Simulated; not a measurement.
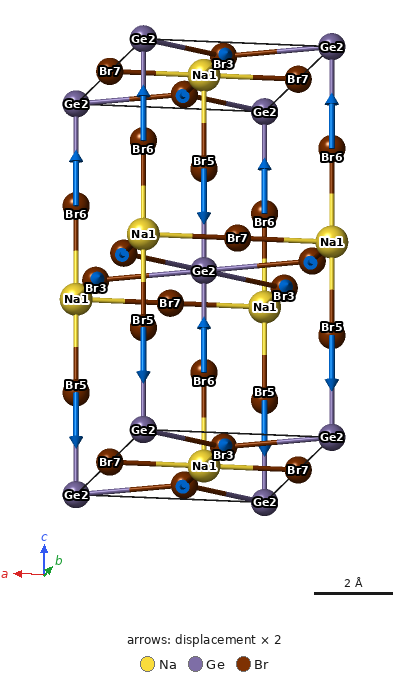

A relaxation of solid NaGeBr5 (built on the AlCrF5-71 type type). The starting structure is drawn; blue arrows show the displacements (the part carried along by the change of the cell is left out), 2 times their true length.

Style: ball-and-stick. Shown: the conventional cell (2 times the calculation's cell), from a free direction. Lengths and directions refer to the drawn axes.

Computed with DFT, PBEsol, plane waves, PAW. (plane-wave cutoff 420 eV; k-point mesh 6 × 6 × 6; occupations fermi dirac; smearing width 0.03 eV; no spin polarisation; cell and atoms relaxed; force threshold 0.01 eV/Å; at most 120 steps)

**Atoms of which element are displaced furthest, and by how much?**

Bromine: up to 0.74 Å, against 0.00 Å for sodium.

**What happened in the run?**

The largest moves relative to the cell, 0.74 Å, are those of Br atoms. Na and Ge stay in place. The volume changes by +16.7 %, with a 4.981 → 4.777 Å (−4.1 %), b 8.568 → 9.194 Å (+7.3 %), c 10.321 → 11.702 Å (+13.4 %). Some distances before and after: Br–Na 2.471 → 3.544 Å, Br–Na 2.500 → 2.954 Å, Br–Ge 2.690 → 2.307 Å, Br–Ge 3.063 → 2.899 Å. The space group stays Immm (No. 71). Over 10 accepted moves (12 points after the start) the energy falls by 1.726 eV per cell of the calculation. Largest force component: 2.1 eV/Å at the start, 0.00026 eV/Å at the end. The pressure goes from 1.37 to 0.00 GPa. The SCF was repeated twice at an unchanged geometry on a basis and grid sized afresh for the cell, which shifted the energy by 7.0 meV per cell of the calculation at most.

Run time: the PBEsol relaxation behind this (7 atoms in its input) took 67 s on 4 threads of Arm Neoverse V2, with a peak memory of 0.83 GiB. Command: `dft run input.yaml --threads 4 --pin off --max-ram 4608MiB --backend cpu --events-out ev --progress --plain --runs-dir out`. The host was shared with other jobs. The program was a development build.
